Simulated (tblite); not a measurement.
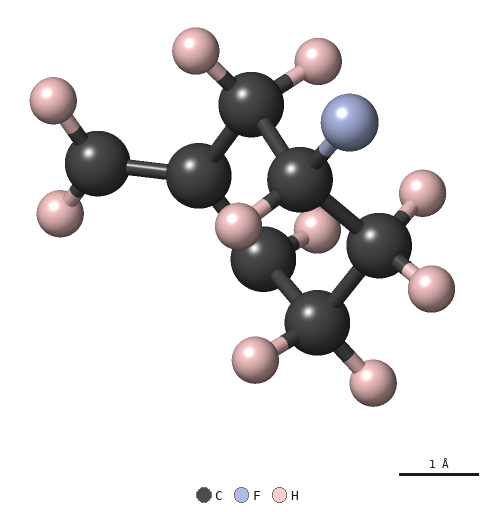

This is the input geometry for a relaxation of C7H10F (multiplicity 2). Style: ball-and-stick. Shown from a free direction.

Level of theory: GFN2-xTB geometry optimisation, gas phase in tblite.

```xyz
18

C     2.4528    0.1239   -0.1583
C     1.1690   -0.0260    0.1933
C     0.5663   -1.3863    0.2606
C    -0.7318   -1.3758   -0.5419
C    -1.5973   -0.2714    0.0329
C    -0.9373    1.0361   -0.3296
F    -1.7935    2.0772   -0.0749
C     0.3126    1.1486    0.5748
H     2.8614    1.1378   -0.1820
H     3.0718   -0.7152   -0.4192
H     0.4486   -1.7715    1.2738
H    -1.2933   -2.3456   -0.4675
H    -0.4605   -1.1646   -1.5748
H    -2.6248   -0.3364   -0.3900
H    -1.5743   -0.3682    1.1342
H    -0.6480    1.0938   -1.3818
H     0.8132    2.1075    0.4037
H    -0.0434    1.0423    1.6352
```

> Where does the relaxation end?

H11 moves most after the best rigid fit: 1.80 Å. Largest moves by element: H 1.80 Å, C 0.50 Å, F 0.11 Å. Some distances before and after: C2–C3 1.489 → 1.382 Å, C3–C4 1.526 → 1.487 Å, C1–C2 1.339 → 1.374 Å, C4–H12 1.123 → 1.094 Å. Bond angles that change, for instance: C2–C3–C4 108.3° → 124.7°, C2–C8–C6 104.8° → 111.6°, C3–C4–C5 106.9° → 112.4°. The energy falls by 28.1 kcal/mol in 91 geometry steps.

History of the run:

```tsv
step	E − E(0), kcal/mol
0	0.00
1	-3.62
2	-5.08
3	-5.98
4	-6.76
5	-7.32
6	-8.01
7	-8.64
8	-9.19
9	-9.68
10	-10.26
14	-15.46
19	-18.73
23	-21.17
27	-23.24
31	-25.13
36	-26.60
40	-27.34
44	-27.58
48	-27.73
53	-27.87
57	-27.91
61	-27.93
65	-27.96
70	-27.99
74	-28.01
78	-28.04
82	-28.07
87	-28.10
91	-28.10
```

The structure at the end:

```xyz
18

C     2.5412    0.1029    0.3310
C     1.1836   -0.0152    0.1534
C     0.5905   -1.2188   -0.1760
C    -0.8664   -1.4103   -0.4039
C    -1.6947   -0.2350    0.1068
C    -1.0298    1.0616   -0.3298
F    -1.8325    2.1379    0.0133
C     0.3254    1.2131    0.3452
H     2.9923    1.0449    0.5821
H     3.1927   -0.7453    0.2275
H     1.2201   -2.0845   -0.3185
H    -1.1978   -2.3376    0.0733
H    -1.0408   -1.5401   -1.4810
H    -2.7134   -0.2816   -0.2810
H    -1.7441   -0.2538    1.1972
H    -0.9334    1.0994   -1.4229
H     0.8398    2.0940   -0.0430
H     0.1590    1.3744    1.4147
```

The end point in the same view:

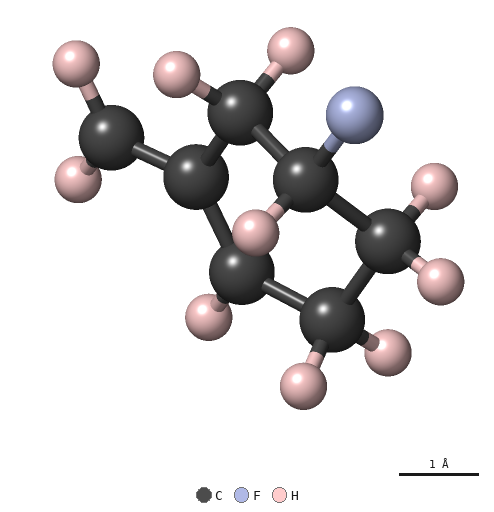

The GFN2-xTB geometry optimisation behind this (18 atoms in its input) took 0.45 s of wall time on one thread of Arm Neoverse V2, with a peak memory of 0.18 GiB. The host was shared, so the time is rough.
